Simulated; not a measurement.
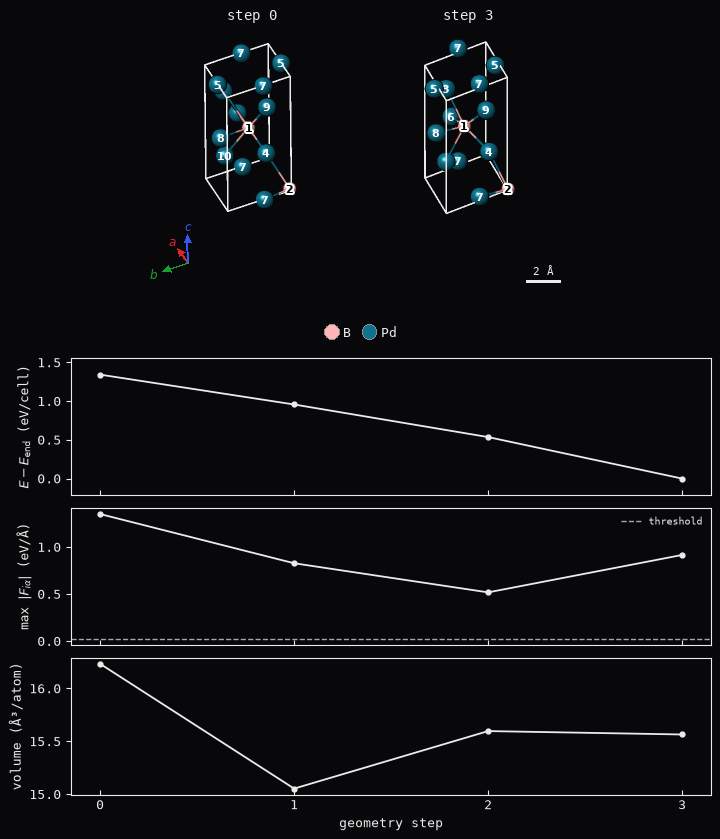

First and last geometry of a relaxation of a crystal of BPd4 (a generated structure, set up in P1) (coarse preliminary run), with the history of the run. Style: ball-and-stick. Shown: the cell of the calculation, from a free direction.

These are results of an electronic-structure code, DFT PBE, scalar-relativistic, plane waves, PAW, not measurements. (plane-wave cutoff 420 eV; k-point mesh 6 × 6 × 4; occupations gaussian; smearing width 0.2 eV; no spin polarisation; cell and atoms relaxed; force threshold 0.025 eV/Å; at most 60 steps)

Q: What do the curves and the structures tell?

A: The run was cut off at its time limit before the relaxation converged, so the last structure is only a point on the way. The energy falls by 1.343 eV per cell of the calculation in 3 geometry steps. Largest force component: 1.4 eV/Å at the start, 0.92 eV/Å at the end. The pressure goes from −4.26 to −4.83 GPa. Pd8 moves most relative to the cell: 0.48 Å along [3 1 1]. By element the largest moves are Pd 0.48 Å, B 0.18 Å. The volume changes by −4.1 %, with a 4.730 → 4.814 Å (+1.8 %), b 4.743 → 4.649 Å (−2.0 %), c 7.708 → 7.526 Å (−2.4 %), α 89.3° → 92.2°, β 91.6° → 88.5°, γ 110.1° → 112.4°. Some distances before and after: Pd6–Pd9 2.603 → 2.880 Å, B1–Pd4 1.901 → 2.158 Å, Pd4–Pd8 2.635 → 2.845 Å, B1–Pd3 2.744 → 2.537 Å. Bond angles that change, for instance: B1–Pd10–B2 176.9° → 155.3°, B1–Pd4–B2 176.5° → 162.7°, B1–Pd3–B2 176.4° → 165.7°. The space group stays P1 (No. 1). Cost: 9.4 min on 1 thread of Arm Neoverse V1, on a shared host, peak memory 0.91 GiB.

```
step  E − E(0), meV/atom  largest force component, eV/Å  pressure, GPa  volume, Å³/atom
   0                0.00                         1.3507          -4.26           16.233
   1              -38.57                         0.8277           3.89           15.054
   2              -80.66                         0.5183          -2.38           15.597
   3             -134.29                         0.9160          -4.83           15.565
```
